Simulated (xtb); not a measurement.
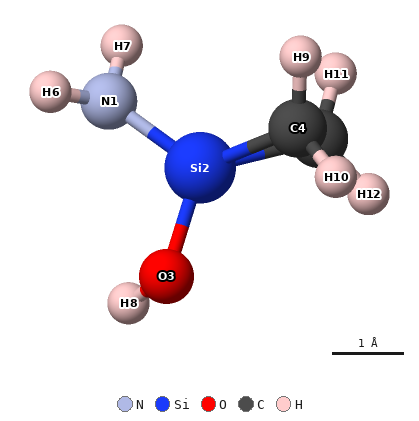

The input geometry (ball-and-stick view, seen at a tilt; atoms are numbered from 1 in the order of the input). Bond lengths as drawn: C–C 1.60 Å, C–H 1.09 Å, C–Si 1.82 Å, H–N 1.01 Å, H–O 0.96 Å, N–Si 1.70 Å and O–Si 1.64 Å.

Energy and gradient calculation of C2H7NOSi (charge +1)

The run: energy and gradient calculation of C2H7NOSi, charge +1, multiplicity 2. Method and program: GFN2-xTB (xtb 6.7.1).

The geometry is that of the parent species in another charge or spin state. The geometry comes from this level: PBE0-D4/def2-TZVP.

Input (struc.xyz):
```
12

N     -1.52660    -0.22660     1.08880
Si     0.05470    -0.21570     0.45170
O      1.08850    -0.99240     1.45950
C      0.80260     1.07540    -0.58300
C      0.27850    -0.22010    -1.35270
H     -1.73850     0.21030     1.97130
H     -2.31460    -0.20280     0.46310
H      0.77000    -1.82580     1.81230
H      0.26290     1.98890    -0.81530
H      1.87890     1.21860    -0.61290
H     -0.54350    -0.04750    -2.04230
H      1.06410    -0.81750    -1.80650
```

Run on 1 thread of Intel Xeon (Granite Rapids), 120 GiB of memory available, shared host.

Launched with:
```bash
xtb struc.xyz --json --grad -c 1 --uhf 1 --gfn 2 | tee out.txt
```

The program's output:
```
* xtb version 6.7.1
   ID    Z sym.   atoms
    1    7 N      1
    2   14 Si     2
    3    8 O      3
    4    6 C      4, 5
    5    1 H      6-12

           -------------------------------------------------
          |                Calculation Setup                |
           -------------------------------------------------

          program call               : xtb struc.xyz --json --grad -c 1 --uhf 1 --gfn 2
          coordinate file            : struc.xyz
          omp threads                :                     1

           -------------------------------------------------
          |                 G F N 2 - x T B                 |
           -------------------------------------------------

      * Hamiltonian:
        H0-scaling (s, p, d)           1.850000    2.230000    2.230000
        zeta-weighting                 0.500000
      * Dispersion:
        s8                             2.700000
        a1                             0.520000
        a2                             5.000000
        s9                             5.000000
      * Repulsion:
        kExp                           1.500000    1.000000
        rExp                           1.000000
      * Coulomb:
        alpha                          2.000000
        third order                    shell-resolved
        anisotropic                    true
        a3                             3.000000
        a5                             4.000000
        cn-shift                       1.200000
        cn-exp                         4.000000
        max-rad                        5.000000

          ...................................................
          :                      SETUP                      :
          :.................................................:
          :  # basis functions                  33          :
          :  # atomic orbitals                  32          :
          :  # shells                           18          :
          :  # electrons                        29          :
          :  max. iterations                   250          :
          :  Hamiltonian                  GFN2-xTB          :
          :  restarted?                      false          :
          :  GBSA solvation                  false          :
          :  PC potential                    false          :
          :  electronic temp.          300.0000000     K    :
          :  accuracy                    1.0000000          :
          :  -> integral cutoff          0.2500000E+02      :
          :  -> integral neglect         0.1000000E-07      :
          :  -> SCF convergence          0.1000000E-05 Eh   :
          :  -> wf. convergence          0.1000000E-03 e    :
          :  Broyden damping             0.4000000          :
          :  net charge                          1          :
          :  unpaired electrons                  1          :
          ...................................................

 iter      E             dE          RMSdq      gap      omega  full diag
   1    -16.0528381 -0.160528E+02  0.567E+00    6.45       0.0  T
   2    -16.1932761 -0.140438E+00  0.482E+00    4.91       1.0  T
   3    -16.2839870 -0.907109E-01  0.298E+00    5.73       1.0  T
   4    -16.3006367 -0.166497E-01  0.238E+00    5.92       1.0  T
   5    -16.2900798  0.105569E-01  0.137E+00    6.21       1.0  T
   6    -16.3025249 -0.124451E-01  0.502E-01    6.01       1.0  T
   7    -16.3024263  0.986130E-04  0.278E-01    6.01       1.0  T
   8    -16.3026855 -0.259190E-03  0.126E-01    6.00       1.0  T
   9    -16.3027263 -0.408192E-04  0.654E-02    6.00       1.0  T
  10    -16.3027316 -0.525074E-05  0.276E-02    6.01       1.0  T
  11    -16.3027365 -0.496439E-05  0.773E-03    6.00       3.7  T
  12    -16.3027366 -0.134170E-06  0.377E-03    6.00       7.7  T
  13    -16.3027367 -0.424303E-07  0.124E-03    6.00      23.3  T
  14    -16.3027367 -0.216094E-08  0.408E-04    6.00      70.7  T
  15    -16.3027367 -0.222187E-09  0.130E-04    6.00     222.1  T

   *** convergence criteria satisfied after 15 iterations ***

         #    Occupation            Energy/Eh            Energy/eV
      -------------------------------------------------------------
         1        2.0000           -0.9970624             -27.1314
       ...           ...                  ...                  ...
         9        2.0000           -0.6937077             -18.8767
        10        2.0000           -0.6792658             -18.4838
        11        2.0000           -0.6654901             -18.1089
        12        2.0000           -0.6446797             -17.5426
        13        2.0000           -0.6388243             -17.3833
        14        2.0000           -0.6093026             -16.5800
        15        1.0000           -0.5715944             -15.5539 (HOMO)
        16                         -0.3510326              -9.5521 (LUMO)
        17                         -0.3369990              -9.1702
        18                         -0.3207360              -8.7277
        19                         -0.2350982              -6.3973
        20                         -0.2179315              -5.9302
       ...                                ...                  ...
        32                          0.6202603              16.8781
      -------------------------------------------------------------
                  HL-Gap            0.2205617 Eh            6.0018 eV
             Fermi-level           -0.5258810 Eh          -14.3100 eV

 SCC (total)                   0 d,  0 h,  0 min,  0.005 sec
 SCC setup                      ...        0 min,  0.000 sec (  1.262%)
 Dispersion                     ...        0 min,  0.000 sec (  0.848%)
 classical contributions        ...        0 min,  0.000 sec (  0.271%)
 integral evaluation            ...        0 min,  0.001 sec ( 16.761%)
 iterations                     ...        0 min,  0.002 sec ( 51.175%)
 molecular gradient             ...        0 min,  0.001 sec ( 28.333%)
 printout                       ...        0 min,  0.000 sec (  1.224%)

         :::::::::::::::::::::::::::::::::::::::::::::::::::::
         ::                     SUMMARY                     ::
         :::::::::::::::::::::::::::::::::::::::::::::::::::::
         :: total energy             -16.096377409057 Eh    ::
         :: gradient norm              0.158396279515 Eh/a0 ::
         :: HOMO-LUMO gap              6.001790663370 eV    ::
         ::.................................................::
         :: SCC energy               -16.302724211970 Eh    ::
         :: -> isotropic ES            0.127627468247 Eh    ::
         :: -> anisotropic ES         -0.006580426402 Eh    ::
         :: -> anisotropic XC          0.006879275578 Eh    ::
         :: -> dispersion             -0.005492363670 Eh    ::
         :: repulsion energy           0.206346802914 Eh    ::
         :: add. restraining           0.000000000000 Eh    ::
         :: total charge               1.000000000000 e     ::
         :::::::::::::::::::::::::::::::::::::::::::::::::::::

           -------------------------------------------------
          |                Property Printout                |
           -------------------------------------------------

    * Orbital Energies and Occupations

         #    Occupation            Energy/Eh            Energy/eV
      -------------------------------------------------------------
         1        2.0000           -0.9970624             -27.1314
       ...           ...                  ...                  ...
         3        2.0000           -0.7951814             -21.6380
         4        2.0000           -0.7730236             -21.0350
         5        2.0000           -0.7559733             -20.5711
         6        2.0000           -0.7408753             -20.1602
         7        2.0000           -0.7133053             -19.4100
         8        2.0000           -0.7022445             -19.1090
         9        2.0000           -0.6937077             -18.8767
        10        2.0000           -0.6792658             -18.4838
        11        2.0000           -0.6654901             -18.1089
        12        2.0000           -0.6446797             -17.5426
        13        2.0000           -0.6388243             -17.3833
        14        2.0000           -0.6093026             -16.5800
        15        1.0000           -0.5715944             -15.5539 (HOMO)
        16                         -0.3510326              -9.5521 (LUMO)
        17                         -0.3369990              -9.1702
        18                         -0.3207360              -8.7277
        19                         -0.2350982              -6.3973
        20                         -0.2179315              -5.9302
        21                         -0.1915899              -5.2134
        22                         -0.0955378              -2.5997
        23                         -0.0295233              -0.8034
        24                          0.0030254               0.0823
        25                          0.0117048               0.3185
        26                          0.0297471               0.8095
       ...                                ...                  ...
        32                          0.6202603              16.8781
      -------------------------------------------------------------
                  HL-Gap            0.2205617 Eh            6.0018 eV
             Fermi-level           -0.5258810 Eh          -14.3100 eV

     #   Z          covCN         q      C6AA      α(0)
     1   7 N        2.541    -0.341    28.805     7.971
     2  14 Si       3.365     0.636   106.832    20.539
     3   8 O        1.575    -0.388    20.668     6.135
     4   6 C        3.698    -0.104    22.669     6.810
     5   6 C        3.698    -0.115    22.888     6.843
     6   1 H        0.861     0.236     0.941     1.519
     7   1 H        0.861     0.228     0.975     1.547
     8   1 H        0.813     0.367     0.549     1.163
     9   1 H        0.925     0.116     1.646     2.006
    10   1 H        0.925     0.132     1.522     1.929
    11   1 H        0.925     0.114     1.660     2.015
    12   1 H        0.925     0.120     1.613     1.986

 Mol. C6AA /au·bohr⁶  :       1381.486022
 Mol. C8AA /au·bohr⁸  :      43572.664970
 Mol. α(0) /au        :         60.462531

Wiberg/Mayer (AO) data.
largest (>0.10) Wiberg bond orders for each atom

 ---------------------------------------------------------------------------
     #   Z sym  total        # sym  WBO       # sym  WBO       # sym  WBO
 ---------------------------------------------------------------------------
     1   7 N    3.349 --     2 Si   1.289     7 H    0.931     6 H    0.920
     2  14 Si   4.011 --     3 O    1.300     1 N    1.289     4 C    0.674
                             5 C    0.669
     3   8 O    2.299 --     2 Si   1.300     8 H    0.841
     4   6 C    3.846 --     5 C    1.132     9 H    0.965    10 H    0.956
                             2 Si   0.674
     5   6 C    3.860 --     4 C    1.132    11 H    0.965    12 H    0.962
                             2 Si   0.669
     6   1 H    0.944 --     1 N    0.920
     7   1 H    0.948 --     1 N    0.931
     8   1 H    0.865 --     3 O    0.841
     9   1 H    0.986 --     4 C    0.965
    10   1 H    0.982 --     4 C    0.956
    11   1 H    0.987 --     5 C    0.965
    12   1 H    0.985 --     5 C    0.962
 ---------------------------------------------------------------------------

Topologies differ in total number of bonds
Writing topology from bond orders to xtbtopo.mol

molecular dipole:
                 x           y           z       tot (Debye)
 q only:       -0.555      -0.265       0.333
   full:       -0.559      -0.077      -0.007       1.434
molecular quadrupole (traceless):
                xx          xy          yy          xz          yz          zz
 q only:       -0.662      -0.126      -0.568      -4.082      -3.325       1.230
  q+dip:        0.472      -1.141      -0.810      -4.523      -2.895       0.338
   full:       -0.803      -0.660      -0.172      -4.564      -2.729       0.975

           -------------------------------------------------
          | TOTAL ENERGY              -16.096377409057 Eh   |
          | GRADIENT NORM               0.158396279515 Eh/α |
          | HOMO-LUMO GAP               6.001790663370 eV   |
           -------------------------------------------------

------------------------------------------------------------------------
------------------------------------------------------------------------
 total:
 *  cpu-time:     0 d,  0 h,  0 min,  0.011 sec
 * ratio c/w:     1.000 speedup
 SCF:
 *  cpu-time:     0 d,  0 h,  0 min,  0.005 sec
 * ratio c/w:     1.000 speedup
```

Results in brief:

```csv
quantity,value
outcome,converged
electrons treated,29
total energy,−16.096377 hartree
dispersion energy,−0.005492 hartree
basis functions,33
largest force,6.129 eV/Å
peak memory,0.068 GiB
```
